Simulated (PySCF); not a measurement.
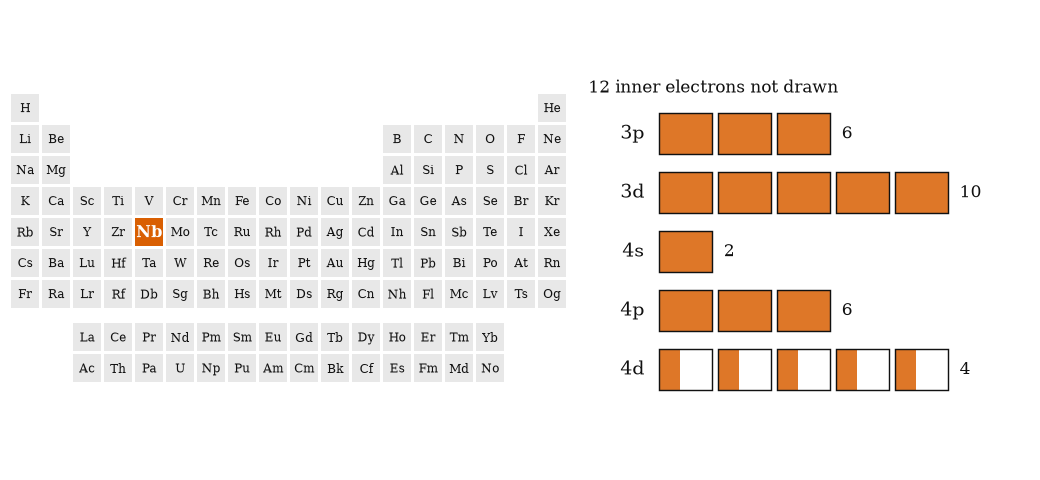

*Left, the place of niobium in the periodic table; right, the outer shells of the nominal configuration: a box for each of the 2l + 1 orbitals, shaded by the share of the shell that is filled, with the electron count at the right.*

# Atomic calculation for Nb⁺

- system: Nb⁺, configuration 1s2 2s2 2p6 3s2 3p6 3d10 4s2 4p6 4d4, multiplicity 5.
- method: unrestricted MN15, def2-QZVPPD with ECP28, scalar-relativistic core potential (PySCF)

**Input file**
```python
from pyscf import gto, scf, dft, mp, cc
mol = gto.M(atom="Nb 0 0 0", charge=1, spin=4, symmetry="D2h",
            basis="def2-QZVPPD",
            ecp="def2-QZVPPD")
mf = dft.UKS(mol, xc="MN15")
mf.irrep_nelec = {'Ag': (2, 1), 'B1g': (1, 0), 'B2g': (1, 0), 'B3g': (1, 0), 'B1u': (1, 1), 'B2u': (1, 1), 'B3u': (1, 1)}
mf.kernel()
```

The script is an equivalent of what the driver set up; the driver started from orbitals of its own, so the log can be shorter than this script's would be, and it computed the properties (radii, ⟨L²⟩, response) afterwards. It held the occupations shell by shell, which the script's counts by irreducible representation don't always enforce.

**Log (extracts)**
```
damping factor = 0
level_shift factor = 0
DIIS = <class 'pyscf.scf.diis.CDIIS'>
diis_start_cycle = 1
diis_space = 10
diis_damp = 0
SCF conv_tol = 1e-09
SCF conv_tol_grad = None
number electrons alpha = 8  beta = 4
XC functionals = MN15
    H. S. Yu, X. He, S. L. Li, and D. G. Truhlar.,  Chem. Sci. 7, 5032-5051 (2016)
    H. S. Yu, X. He, S. L. Li, and D. G. Truhlar.,  Chem. Sci. 7, 5032-5051 (2016)
cycle= 1 E= -56.4594723590085  delta_E= -0.00468  |g|= 0.0288  |ddm|= 0.183
cycle= 2 E= -56.4597375342558  delta_E= -0.000265  |g|= 0.0154  |ddm|= 0.0388
cycle= 3 E= -56.4598577395882  delta_E= -0.00012  |g|= 0.00271  |ddm|= 0.0159
cycle= 4 E= -56.4599149790312  delta_E= -5.72e-05  |g|= 0.0023  |ddm|= 0.015
cycle= 5 E= -56.4599874540185  delta_E= -7.25e-05  |g|= 0.0024  |ddm|= 0.0184
cycle= 6 E= -56.4593910139496  delta_E= 0.000596  |g|= 0.00587  |ddm|= 0.193
cycle= 7 E= -56.4593286797159  delta_E= 6.23e-05  |g|= 0.00614  |ddm|= 0.0369
cycle= 8 E= -56.4592854507857  delta_E= 4.32e-05  |g|= 0.00515  |ddm|= 0.0387
cycle= 9 E= -56.4592145429062  delta_E= 7.09e-05  |g|= 0.00368  |ddm|= 0.116
cycle= 10 E= -56.4592002579128  delta_E= 1.43e-05  |g|= 0.00353  |ddm|= 0.0471
[... 82 cycles left out ...]
cycle= 43 E= -56.4592047013141  delta_E= 7.55e-07  |g|= 0.000637  |ddm|= 0.00257
cycle= 44 E= -56.4592050335355  delta_E= -3.32e-07  |g|= 0.000208  |ddm|= 0.00137
cycle= 45 E= -56.4592042960685  delta_E= 7.37e-07  |g|= 0.000571  |ddm|= 0.0026
cycle= 46 E= -56.4592039001373  delta_E= 3.96e-07  |g|= 0.000509  |ddm|= 0.00147
cycle= 47 E= -56.4592036051787  delta_E= 2.95e-07  |g|= 0.000445  |ddm|= 0.0011
cycle= 48 E= -56.4592047910266  delta_E= -1.19e-06  |g|= 0.00314  |ddm|= 0.0219
cycle= 49 E= -56.4592092238312  delta_E= -4.43e-06  |g|= 0.00258  |ddm|= 0.0117
cycle= 50 E= -56.4592053912695  delta_E= 3.83e-06  |g|= 0.00621  |ddm|= 0.0327
cycle= 51 E= -56.4592195454323  delta_E= -1.42e-05  |g|= 0.00402  |ddm|= 0.0122
cycle= 52 E= -56.4592262828748  delta_E= -6.74e-06  |g|= 0.00244  |ddm|= 0.
```

**What the run reported**

```
                                                quantity                      value
                                                 outcome              not converged
total energy (valence electrons, under a core potential)         −56.459207 hartree
                                                    ⟨S²⟩                      6.001
                                                    ⟨L²⟩                       6.59
                                          SCF iterations                        170
                                                hardware  1 CPU thread, shared host
                                                CPU time     55 s (integrals apart)
```

**Diagnosis**

The run did not meet its convergence test in 170 iterations, so its last values are not results.
